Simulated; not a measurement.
Single-point calculation of RaF2

- system: RaF2 (3 atoms in the cell)
- method: DFT, r2SCAN, dispersion d3bjatm, plane waves, PAW, no spin polarisation

The structure was built on a prototype by a generator; it need not be a known phase.

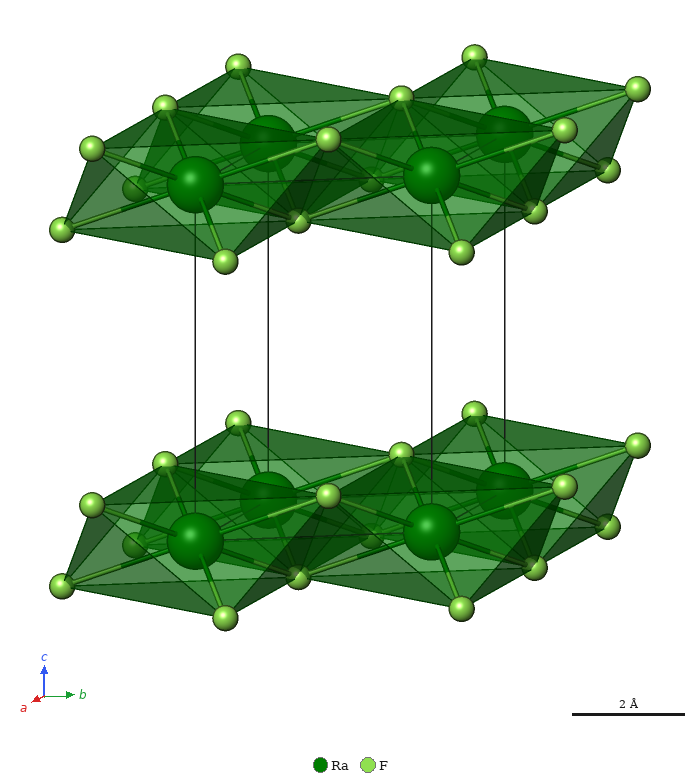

The structure (polyhedral view of the cell of the calculation, seen slightly off an axis; polyhedra are completed across the faces of the cell).

Input file:
```yaml
crystal:
  lattice:
    - [4.3448920681, 0.0, 0.0]
    - [-2.1724460341, 3.7627869077, 0.0]
    - [0.0, 0.0, 6.5058255579]
  atoms:
    - { symbol: Ra, position: [0.0, 0.0, 0.0] }
    - { symbol: F, position: [0.3333333333, 0.6666666667, 0.1478190155] }
    - { symbol: F, position: [0.6666666667, 0.3333333333, 0.8521809845] }
basis:
  ecutwfc: 600
  ecutrho_ratio: 5
kpoints:
  mp_grid: { grid: [8, 8, 5] }
hamiltonian:
  xc: r2scan
  dispersion: d3bjatm
scf:
  occupations: { method: gaussian, width: 0.02 }
output:
  forces: true
  eigenvalues: true
  stress: true
```

Run on 2 threads of Arm Neoverse V2, 24 GiB of memory available, shared host.

Launch command:
```bash
dft run input.yaml --threads 2 --pin off --max-ram 5632MiB --backend cpu --events-out ev --progress --plain --runs-dir out
```

What the program printed:
```
Engine: dft, aarch64-unknown-linux-gnu
Pseudopotentials: kind: paw
Pseudopotential: Ra, paw, valence charge 20, recommended cutoff 540 eV (normal), Ra.paw
Pseudopotential: F, paw, valence charge 7, recommended cutoff 500 eV (meta_gga), F.paw
Functional definition: r2SCAN
  parameter k0 = 0.174
  parameter k1 = 0.065
  parameter a1 = 4.9479
  exchange = r2scan_x(k0 = k0, k1 = k1, a1 = a1)
  correlation = r2scan_c
Crystal: 3 atoms, lattice volume = 106.363 Å³
Basis set: ecut = 600 eV, 3547 PW (Γ), exchange–correlation on 160×160×240 points (64 copies of the dense FFT grid, shifted against one another)
Bands: 21, of which v1, the nominal top of the filled ones, is band 17 counted from 1 (16 counted from 0)
Symmetry: 12 space group operations
Space group: P-3m1 (ITA 164), of the structure as read, at distance tolerance 4.7e-5 Å
k-points: 40 of 320
Non-local potential: Ra, projectors of the file, l = 0: 3, l = 1: 3, l = 2: 3, l = 3: 3
Non-local potential: F, projectors of the file, l = 0: 2, l = 1: 2, l = 2: 1
PAW form: soft (Blöchl's): semilocal exchange-correlation on the pseudo side does not see the compensation charge
PAW frozen core: Ra, regenerated for the run's functional (the file was generated under x = pbe(κ = 0.804, μ = 0.2195149727645171), c = pbe(β = 0.06672455060314922))
PAW frozen core: F, regenerated for the run's functional (the file was generated under x = pbe(κ = 0.804, μ = 0.2195149727645171), c = pbe(β = 0.06672455060314922))
PAW one-centre angular grid: Ra, 590 points (default); XC on its mesh's 661 points in the sphere
PAW one-centre angular grid: F, 302 points (default); XC on 160 Gauss nodes
Initial density: superposition of atomic densities (chi_scale 0.1, normalization cell, long waves kept (reshape's long-wave potential 0.06 eV rms))
Initial wavefunctions: pseudopotential atomic-orbital guess
Functional: x = r2scan, c = r2scan; τ floored in thin density (d = 2e-4 eV/Å³)
SCF iter   1: F=—  HF=-16999.397743 eV  |F-HF|=—  |Δ(HF+E_count)|=         —  Δρ=1.46e-1  dr2=2.28e1  dr2_τ=3.03e-1  ethr=3.10e-3  ⟨swp⟩=12.5  Hψ=6584  notcnv=0
preconditioner: auto → Resta (q_TF=auto, 2.256 Å⁻¹)  ε∞=2.6  [insulator: Δε(μ)=3.410 eV  Ē_g=13.405 eV  σ=0.020 eV  W_gap=1.00  n_scr=22 (ndim 8)  ℏωp=16.9 eV  f_vac=0.340  D(μ)=0.00/eV (n_scr^D=0)  ε∞_Penn≈2.6]
SCF iter   2: F=—  HF=-16993.744342 eV  |F-HF|=—  |Δ(HF+E_count)|=    5.65e0  Δρ=6.35e-2  dr2=3.39e0  dr2_τ=5.21e-1  ethr=3.10e-3  ⟨swp⟩=5.4  Hψ=2736  notcnv=0
SCF iter   3: F=—  HF=-16992.899239 eV  |F-HF|=—  |Δ(HF+E_count)|=   8.45e-1  Δρ=1.58e-2  dr2=7.07e-1  dr2_τ=5.89e-3  ethr=3.10e-3  ⟨swp⟩=3.6  Hψ=1667  notcnv=0
SCF iter   4: F=—  HF=-16992.739796 eV  |F-HF|=—  |Δ(HF+E_count)|=   1.59e-1  Δρ=6.29e-3  dr2=6.34e-2  dr2_τ=2.92e-3  ethr=2.08e-3  ⟨swp⟩=5.1  Hψ=2126  notcnv=0  defer=2
SCF iter   5: F=—  HF=-16992.754866 eV  |F-HF|=—  |Δ(HF+E_count)|=   1.51e-2  Δρ=1.34e-3  dr2=3.35e-3  dr2_τ=1.53e-4  ethr=1.86e-4  ⟨swp⟩=4.9  Hψ=1774  notcnv=0  defer=2
SCF iter   6: F=—  HF=-16992.759890 eV  |F-HF|=—  |Δ(HF+E_count)|=   5.02e-3  Δρ=4.35e-4  dr2=2.51e-4  dr2_τ=7.38e-6  ethr=9.85e-6  ⟨swp⟩=5.1  Hψ=2068  notcnv=0  defer=2
SCF iter   7: F=—  HF=-16992.760342 eV  |F-HF|=—  |Δ(HF+E_count)|=   4.52e-4  Δρ=5.96e-5  dr2=3.83e-6  dr2_τ=2.06e-7  ethr=7.39e-7  ⟨swp⟩=4.2  Hψ=1591  notcnv=0
SCF iter   8: F=—  HF=-16992.760468 eV  |F-HF|=—  |Δ(HF+E_count)|=   1.25e-4  Δρ=1.89e-5  dr2=4.12e-7  dr2_τ=3.07e-8  ethr=1.13e-8  ⟨swp⟩=2.1  Hψ=1420  notcnv=0
SCF iter   9: F=-16992.760468 eV  HF=-16992.760468 eV  |F-HF|=1.88e-8  |Δ(HF+E_count)|=   3.42e-7  Δρ=4.48e-6  dr2=3.14e-8  dr2_τ=9.04e-10  ethr=2.94e-10  ⟨swp⟩=10.2  Hψ=5915  notcnv=0
SCF 1 converged in 9 iterations: F = -16992.760468 eV  dr2 = 3.14e-8
  greatest PAW one-centre occupation: 0.994 electrons in one spin orbital (limit 2), on the Ra atom at site 0 (counted from 0), in its partial waves of l = 2
```

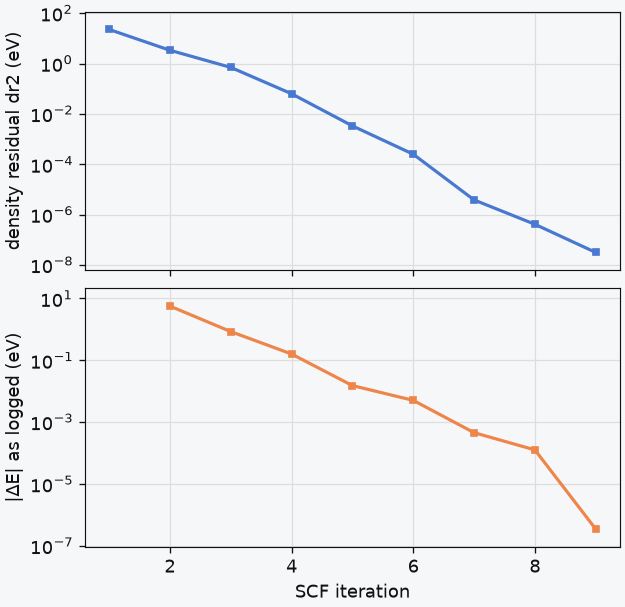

Convergence of the self-consistent field: density residual dr2 and size of the energy change against the SCF iteration. The residual falls at every step.

```
SCF converged after 9 iterations
Free energy (F): -16992.760468 eV
Harris-Foulkes:  -16992.760468 eV  (|F-HF|=1.88e-8)
Internal energy: -16992.760468 eV  (E = F + TS)
E sigma→0 (E₀):  -16992.760468 eV
Fermi energy:    2.763129 eV
--- Per-component energies (eV) ---
  E_band       = -789.615707
  E_kinetic    = 743.142361
  E_local      = -6162.412443  (includes V_loc(G=0)·N_el)
  E_nonlocal   = 627.827146
  E_hartree    = 2495.324182
  E_xc         = -746.906446
  E_vxc        = -455.367160  (∫ρ·V_xc dr)
  E_paw        = -11855.499637  (= ΣΔE_a)
  E_vpaw       = -565.301195  (= ΣTr[D̂ρ^β])
  E_aug_tail   = 0.000377  (compensation charges beyond the density's cutoff)
  E_vtau       = 31.846738  (kinetic-family band-sum trace: ∫τ·v_τ [+ j·A + Jᵃ·Aᵃ] dr)
  E_ewald      = -2094.442935
  E_disp       = -0.106239  (pairwise vdW)
  E_core_change = 0.313167  (= ΣΔE_core)
  E_smearing   = -0.000000  (= −TS)
  E_closure    = -0.000000  (closes the sum)
  Σ components = -16992.760468   (vs F -16992.760468, Δ=0.00e0)
--- Forces (eV/Å), atoms counted from 1 ---
  atom   1  Ra     0.00000000    -0.00000000     0.00000000
  atom   2  F      0.00000000    -0.00000000    -0.00054396
  atom   3  F     -0.00000000     0.00000000     0.00054396
  max |Σ_I F_I| component: 1.39e-17 eV/Å
--- Stress (GPa, compression-positive) ---
       -0.147843       0.000000       0.000000
        0.000000      -0.147843      -0.000000
        0.000000      -0.000000      -0.191673
  P = ⅓ Tr σ = -0.1625 GPa (-1.625 kbar)
--- Band table (eV; the first three rows and the last of 40) ---
  k-point 0: bands = ["-60.3340", "-60.3149", "-60.3149", "-60.2631", "-60.2631", "-25.9626", "-20.4163", "-20.3449", "-7.3168", "-7.0781", "-7.0781", "-1.5334", "-1.5334", "-1.1174", "-0.6402", "-0.3271", "-0.3271", "5.7325", "9.5363", "10.0015", "10.0015"]
  k-point 1: bands = ["-60.3340", "-60.3149", "-60.3149", "-60.2631", "-60.2631", "-25.9626", "-20.4165", "-20.3448", "-7.3189", "-7.0781", "-7.0781", "-1.5329", "-1.5329", "-1.1061", "-0.6543", "-0.3279", "-0.3279", "5.9861", "9.0899", "9.9789", "9.9789"]
  k-point 2: bands = ["-60.3340", "-60.3149", "-60.3149", "-60.2631", "-60.2631", "-25.9626", "-20.4167", "-20.3446", "-7.3224", "-7.0779", "-7.0779", "-1.5322", "-1.5322", "-1.0862", "-0.6786", "-0.3291", "-0.3291", "6.7198", "7.8499", "9.9433", "9.9433"]
  k-point 39: bands = ["-60.3339", "-60.3149", "-60.3149", "-60.2631", "-60.2630", "-25.8299", "-20.5251", "-20.4788", "-7.5391", "-7.3933", "-7.3042", "-1.2678", "-0.7341", "-0.6840", "-0.5505", "-0.4272", "-0.3818", "8.1889", "8.7238", "8.9559", "10.3286"]
```

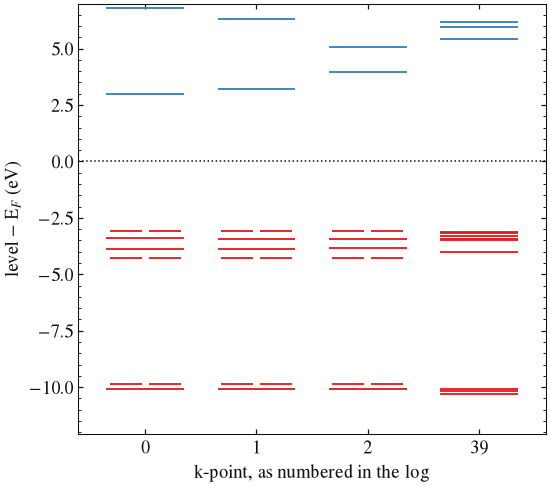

Kohn–Sham levels near the Fermi level (dotted) at the few k-points that the log prints; levels within 0.02 eV of each other stand side by side. Among these points the highest filled and lowest empty levels are 6.06 eV apart; the gap on the full mesh, 5.94 eV, has an edge at a point that isn't printed.

Summary:

| quantity | value |
| --- | --- |
| outcome | converged |
| space group (tolerance 0.01 Å) | P-3m1 (164) |
| electrons treated | 34 |
| free energy | −16992.7605 eV |
| Fermi energy | 2.763 eV |
| gap on the k-point mesh | 5.94 eV |
| pressure | −0.16 GPa |
| largest force (length of the vector) | 0.001 eV/Å |
| wall time | 8.6 s (CPU time 17 s) |
| peak memory | 0.99 GiB |

Settings chosen away from the usual ones: kpoints.mp_grid.grid set to [8, 8, 5] (from [6, 6, 4]); hamiltonian.dispersion set to d3bjatm. Spin–orbit coupling is left out, which matters for Ra.
